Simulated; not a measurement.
# 1T-PtSSe 4 layers from above and from the side

1T-PtSSe 4 layers; a = 3.663 Å in the plane. This is the relaxed structure, by PBE with D3(BJ) dispersion.

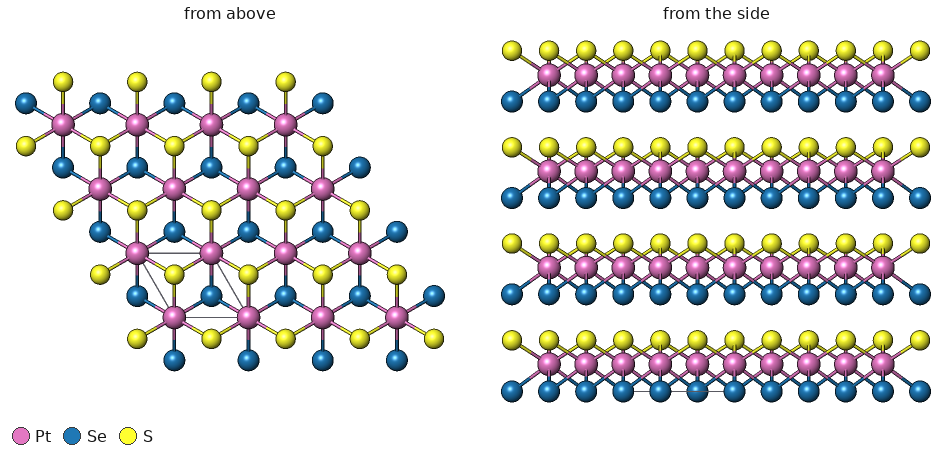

Four layers lie on one another. The gap between them, from the highest nuclei of one to the lowest of the next, measures 2.25, 2.26 or 2.27 Å, and no bonds cross it. The closest atoms on its two sides are 3.10 Å apart. Each Pt has three Se and three S neighbours, 2.42–2.51 Å away, at the corners of a distorted octahedron. Seen from above, the upper and lower neighbours of Pt show at different places, turned by about 60°, which tells the octahedron from a prism.

Cost of the run (cell relaxation, PBE-D3(BJ), PtSeS, 12 atoms, k-mesh 12×12×1, cutoff 420 eV): 4.5 min of wall time on 4 threads of Intel Xeon Platinum 8559C (Emerald Rapids), shared host.
